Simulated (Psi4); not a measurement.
SiH₅SF: interaction calculation (part 1 of 2)

The run: interaction calculation of SiH₅SF, SMILES F.[SiH3]S. Method and program: SAPT0/jun-cc-pVTZ, RHF (Psi4 1.11).

The geometry comes from this level: GFN2-xTB.

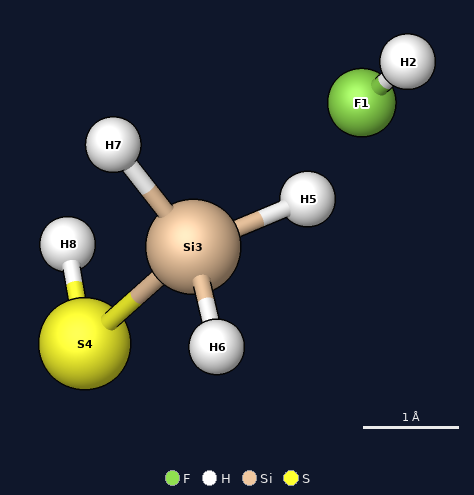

**Figure 1.** The structure (ball-and-stick view, seen at a tilt; atoms are numbered from 1 in the order of the input).

Results in brief:

```json
{"quantity": "outcome", "value": "converged"}
{"quantity": "SCF energy", "value": "−788.906154 hartree"}
{"quantity": "basis functions", "value": "195"}
{"quantity": "hardware", "value": "1 thread of Intel Xeon @ 2.60GHz (Ice Lake), 24 GiB of memory available, shared host"}
{"quantity": "wall time", "value": "17 s"}
{"quantity": "peak memory", "value": "0.48 GiB"}
```

Notes:

Settings chosen away from the usual ones: orbital_optimizer_package set to ooo; damping_percentage set to 20; d_convergence set to 0.001. These settings are looser than, or depart from, a standard set-up, so the numbers are not reference values for this system.

The input (run.py):
```python
import psi4

psi4.set_memory(1600000000)
psi4.set_num_threads(1)
psi4.core.set_output_file('output.dat', False)

molecule = psi4.geometry("""
0 1
F      1.474310    -1.234760    -1.972490
H      1.997180    -1.680910    -2.602870
--
0 1
Si    -0.418360     0.236170     0.247670
S     -1.667030     1.234870     1.693480
H      0.728230     1.101490     0.014060
H     -1.303870     0.108460    -0.893840
H     -0.032940    -1.036550     0.839940
H     -0.777540     1.271230     2.674040
symmetry c1
no_reorient
no_com
""")

options = {'basis': 'jun-cc-pVTZ', 'scf_type': 'df', 'freeze_core': 'true', 'orbital_optimizer_package': 'ooo', 'damping_percentage': 20, 'd_convergence': 0.001, 'maxiter': 80}
psi4.set_options(options)

e_tot, wfn = psi4.energy('sapt0', return_wfn=True)
print('E =', round(e_tot, 9))
```

Run as:
```bash
python run.py
```

What the program printed:
```
=> Loading Basis Set <=

    Name: JUN-CC-PVTZ
    Role: ORBITAL
    Keyword: BASIS

   => Loading Basis Set <=

    Name: JUN-CC-PVTZ
    Role: ORBITAL
    Keyword: BASIS

  //>>>>>>>>>>>>>>>>>>>>>>>>>>>>>>>>>>>//
  //              Dimer HF             //
  //<<<<<<<<<<<<<<<<<<<<<<<<<<<<<<<<<<<//

   => Loading Basis Set <=

    Name: JUN-CC-PVTZ
    Role: ORBITAL
    Keyword: BASIS

         ---------------------------------------------------------
                                   SCF
                              RHF Reference
                        1 Threads,   1525 MiB Core
         ---------------------------------------------------------

  ==> Geometry <==

    Molecular point group: c1
    Full point group: C1

    Geometry (in Angstrom), charge = 0, multiplicity = 1:

       Center              X                  Y                   Z               Mass
    ------------   -----------------  -----------------  -----------------  -----------------
         F            1.474310000000    -1.234760000000    -1.972490000000    18.998403162730
         H            1.997180000000    -1.680910000000    -2.602870000000     1.007825032230
         SI          -0.418360000000     0.236170000000     0.247670000000    27.976926534650
         S           -1.667030000000     1.234870000000     1.693480000000    31.972071174400
         H            0.728230000000     1.101490000000     0.014060000000     1.007825032230
         H           -1.303870000000     0.108460000000    -0.893840000000     1.007825032230
         H           -0.032940000000    -1.036550000000     0.839940000000     1.007825032230
         H           -0.777540000000     1.271230000000     2.674040000000     1.007825032230

  Running in c1 symmetry.

  Rotational constants: A =      1.78967  B =      0.04169  C =      0.04133 [cm^-1]
  Rotational constants: A =  53653.03245  B =   1249.70368  C =   1238.91282 [MHz]
  Nuclear repulsion =  137.770766849461467

  Charge       = 0
  Multiplicity = 1
  Electrons    = 44
  Nalpha       = 22
  Nbeta        = 22

  ==> Algorithm <==

  SCF Algorithm Type is DF.
  DIIS enabled.
  MOM disabled.
  Fractional occupation disabled.
  Guess Type is SAD.
  Energy threshold   = 1.00e-08
  Density threshold  = 1.00e-03
  Integral threshold = 1.00e-12

  ==> Primary Basis <==

  Basis Set: JUN-CC-PVTZ
    Blend: JUN-CC-PVTZ
    Number of shells: 73
    Number of basis functions: 195
    Number of Cartesian functions: 218
    Spherical Harmonics?: true
    Max angular momentum: 3

   => Loading Basis Set <=

    Name: (JUN-CC-PVTZ AUX)
    Role: JKFIT
    Keyword: DF_BASIS_SCF

  ==> Integral Setup <==

  DFHelper Memory: AOs need 0.145 GiB; user supplied 1.118 GiB.
  SCF_SUBTYPE=INCORE selected. In-core MEM_DF algorithm will be used.
  Using in-core AOs.

  ==> MemDFJK: Density-Fitted J/K Matrices <==

    J tasked:                   Yes
    K tasked:                   Yes
    wK tasked:                   No
    Memory [MiB]:              1144
    Algorithm:                 Core
    Schwarz Cutoff:           1E-12
    Mask sparsity (%):       8.3366
    Fitting Condition:        1E-10

   => Auxiliary Basis Set <=

  Basis Set: (JUN-CC-PVTZ AUX)
    Blend: JUN-CC-PVTZ-JKFIT
    Number of shells: 161
    Number of basis functions: 519
    Number of Cartesian functions: 621
    Spherical Harmonics?: true
    Max angular momentum: 4

  Minimum eigenvalue in the overlap matrix is 5.1674971031E-04.
  Reciprocal condition number of the overlap matrix is 7.2857545425E-05.
    Using symmetric orthogonalization.

  ==> Pre-Iterations <==

  SCF Guess: Superposition of Atomic Densities via on-the-fly atomic UHF (no occupation information).

   -------------------------
    Irrep   Nso     Nmo
   -------------------------
     A        195     195
   -------------------------
    Total     195     195
   -------------------------

  ==> Iterations <==

                           Total Energy        Delta E     RMS |[F,P]|

   @DF-RHF iter SAD:  -788.03622462952558   -7.88036e+02   0.00000e+00
   @DF-RHF iter   1:  -788.82217493439680   -7.88822e+02   2.07575e-03 ADIIS+DIIS
   @DF-RHF iter   2:  -788.88898933555322   -6.68144e-02   1.18985e-03 ADIIS+DIIS
   @DF-RHF iter   3:  -788.90450909196647   -1.55198e-02   1.95249e-04 ADIIS+DIIS
   @DF-RHF iter   4:  -788.90595727913001   -1.44819e-03   6.27035e-05 ADIIS+DIIS
   @DF-RHF iter   5:  -788.90614071173025   -1.83433e-04   1.58269e-05 DIIS
   @DF-RHF iter   6:  -788.90615322841825   -1.25167e-05   4.09956e-06 DIIS
   @DF-RHF iter   7:  -788.90615428674698   -1.05833e-06   1.26856e-06 DIIS
   @DF-RHF iter   8:  -788.90615437243287   -8.56859e-08   4.92374e-07 DIIS
   @DF-RHF iter   9:  -788.90615437971451   -7.28164e-09   1.85755e-07 Converged
  Energy and wave function converged.

  ==> Post-Iterations <==

    Orbital Energies [Eh]
    ---------------------

    Doubly Occupied:

       1A    -91.933922     2A    -68.789221     3A    -26.313842
       4A     -8.938289     5A     -6.619696     6A     -6.618695
       7A     -6.617827     8A     -6.137223     9A     -4.243570
      10A     -4.243054    11A     -4.242804    12A     -1.612337
      13A     -0.958178    14A     -0.780364    15A     -0.711763
      16A     -0.663975    17A     -0.663969    18A     -0.547862
      19A     -0.503294    20A     -0.488451    21A     -0.429441
      22A     -0.363251

    Virtual:

      23A      0.049412    24A      0.056480    25A      0.065500
      26A      0.068029    27A      0.099564    28A      0.110941
      29A      0.121244    30A      0.131571    31A      0.134142
      32A      0.136143    33A      0.159298    34A      0.178876
      35A      0.201417    36A      0.208571    37A      0.237708
      38A      0.249880    39A      0.253000    40A      0.256295
      41A      0.275410    42A      0.276321    43A      0.286571
      44A      0.303550    45A      0.315119    46A      0.352449
      47A      0.361698    48A      0.371213    49A      0.375612
      50A      0.397779    51A      0.406985    52A      0.417159
      53A      0.489185    54A      0.507748    55A      0.514102
      56A      0.548928    57A      0.557837    58A      0.561942
      59A      0.592919    60A      0.606417    61A      0.657581
      62A      0.685448    63A      0.687996    64A      0.722153
      65A      0.738472    66A      0.762735    67A      0.792163
      68A      0.812731    69A      0.818558    70A      0.836106
      71A      0.842221    72A      0.846891    73A      0.876244
      74A      0.877851    75A      0.881628    76A      0.890379
      77A      0.967312    78A      0.998296    79A      1.027135
      80A      1.046288    81A      1.086086    82A      1.127145
      83A      1.129978    84A      1.148107    85A      1.205693
      86A      1.218113    87A      1.249637    88A      1.288033
      89A      1.290004    90A      1.295351    91A      1.313877
      92A      1.324541    93A      1.381787    94A      1.386600
      95A      1.398670    96A      1.501845    97A      1.510919
      98A      1.529639    99A      1.533579   100A      1.553309
     101A      1.598978   102A      1.615500   103A      1.639157
     104A      1.643839   105A      1.689735   106A      1.760051
     107A      1.883932   108A      1.888099   109A      2.032476
     110A      2.072702   111A      2.082021   112A      2.116396
     113A      2.126058   114A      2.138865   115A      2.198235
     116A      2.214690   117A      2.249749   118A      2.338087
     119A      2.340885   120A      2.390567   121A      2.442834
     122A      2.536629   123A      2.699558   124A      2.702512
     125A      2.706975   126A      2.715605   127A      2.778332
     128A      2.780748   129A      2.834722   130A      2.836489
     131A      2.934401   132A      3.011907   133A      3.067343
     134A      3.269163   135A      3.331836   136A      3.438332
     137A      3.481643   138A      3.519903   139A      3.520040
     140A      3.533153   141A      3.551357   142A      3.577519
     143A      3.602610   144A      3.642452   145A      3.709251
     146A      3.733659   147A      3.778557   148A      3.874161
     149A      3.889109   150A      3.962455   151A      3.974703
     152A      3.999444   153A      4.013113   154A      4.049677
     155A      4.117199   156A      4.143979   157A      4.144079
     158A      4.202649   159A      4.232577   160A      4.241988
     161A      4.306002   162A      4.307330   163A      4.324395
     164A      4.330181   165A      4.372692   166A      4.389491
     167A      4.449196   168A      4.468416   169A      4.478155
     170A      4.519311   171A      4.552563   172A      4.568773
     173A      4.719176   174A      4.902757   175A      5.046853
     176A      5.069830   177A      5.186026   178A      5.446383
     179A      5.447574   180A      6.088302   181A      6.175482
     182A      6.426931   183A      7.393978   184A      7.393996
     185A      7.577148   186A      7.577157   187A      8.501915
     188A      8.502723   189A      9.159428   190A      9.304684
     191A      9.305598   192A      9.524707   193A      9.527836
     194A      9.893212   195A     13.314268

    Final Occupation by Irrep:
              A
    DOCC [    22 ]
    NA   [    22 ]
    NB   [    22 ]

  @DF-RHF Final Energy:  -788.90615437972156

   => Energetics <=

    Nuclear Repulsion Energy =            137.7707668494614666
    One-Electron Energy =               -1368.5117850703984459
    Two-Electron Energy =                 441.8348638412153377
    Total Energy =                       -788.9061543797215563

Computation Completed

Properties will be evaluated at   0.000000,   0.000000,   0.000000 [a0]

Properties computed using the SCF density matrix

 Multipole Moments:

 ------------------------------------------------------------------------------------
     Multipole            Electronic (a.u.)      Nuclear  (a.u.)        Total (a.u.)
 ------------------------------------------------------------------------------------

 L = 1.  Multiply by 2.5417464519 to convert [e a0] to [Debye]
 Dipole X            :         36.3175201          -35.2427686            1.0747515
 Dipole Y            :        -22.8475649           22.1384817           -0.7090832
 Dipole Z            :        -25.0785048           24.2678251           -0.8106797
 Magnitude           :                                                    1.5215424

 ------------------------------------------------------------------------------------

	total time  =          3 seconds =       0.05 minutes

  //>>>>>>>>>>>>>>>>>>>>>>>>>>>>>>>>>>>//
  //            Monomer A HF           //
  //<<<<<<<<<<<<<<<<<<<<<<<<<<<<<<<<<<<//

  ==> Geometry <==

    Molecular point group: c1
    Full point group: C1

    Geometry (in Angstrom), charge = 0, multiplicity = 1:

       Center              X                  Y                   Z               Mass
    ------------   -----------------  -----------------  -----------------  -----------------
         F            1.474310000000    -1.234760000000    -1.972490000000    18.998403162730
         H            1.997180000000    -1.680910000000    -2.602870000000     1.007825032230
      Gh(SI)         -0.418360000000     0.236170000000     0.247670000000    27.976926534650
      Gh(S)          -1.667030000000     1.234870000000     1.693480000000    31.972071174400
      Gh(H)           0.728230000000     1.101490000000     0.014060000000     1.007825032230
      Gh(H)          -1.303870000000     0.108460000000    -0.893840000000     1.007825032230
      Gh(H)          -0.032940000000    -1.036550000000     0.839940000000     1.007825032230
      Gh(H)          -0.777540000000     1.271230000000     2.674040000000     1.007825032230

  Running in c1 symmetry.

  Rotational constants: A =      1.78967  B =      0.04169  C =      0.04133 [cm^-1]
  Rotational constants: A =  53653.03245  B =   1249.70368  C =   1238.91282 [MHz]
  Nuclear repulsion =    5.106560684267298

  Charge       = 0
  Multiplicity = 1
  Electrons    = 10
  Nalpha       = 5
  Nbeta        = 5

  ==> Iterations <==

                           Total Energy        Delta E     RMS |[F,P]|

   @DF-RHF iter SAD:   -99.61976626214901   -9.96198e+01   0.00000e+00
   @DF-RHF iter   1:  -100.02019778676686   -1.00020e+02   1.71767e-03 ADIIS+DIIS
   @DF-RHF iter   2:  -100.04754457947880   -2.73468e-02   1.16047e-03 EDIIS+DIIS
   @DF-RHF iter   3:  -100.05979205383426   -1.22475e-02   8.85173e-05 ADIIS+DIIS
   @DF-RHF iter   4:  -100.05998923182037   -1.97178e-04   2.71030e-05 DIIS
   @DF-RHF iter   5:  -100.06001361219850   -2.43804e-05   6.55588e-06 DIIS
   @DF-RHF iter   6:  -100.06001551891065   -1.90671e-06   1.75203e-06 DIIS
   @DF-RHF iter   7:  -100.06001563254395   -1.13633e-07   6.01365e-07 DIIS
   @DF-RHF iter   8:  -100.06001563825500   -5.71104e-09   9.60550e-08 Converged
  Energy and wave function converged.

  ==> Post-Iterations <==

    Final Occupation by Irrep:
              A
    DOCC [     5 ]
    NA   [     5 ]
    NB   [     5 ]

  @DF-RHF Final Energy:  -100.06001563825434

   => Energetics <=

    Nuclear Repulsion Energy =              5.1065606842672979
    One-Electron Energy =                -150.4179936159833915
    Two-Electron Energy =                  45.2514172934617704
    Total Energy =                       -100.0600156382543275

Computation Completed
```
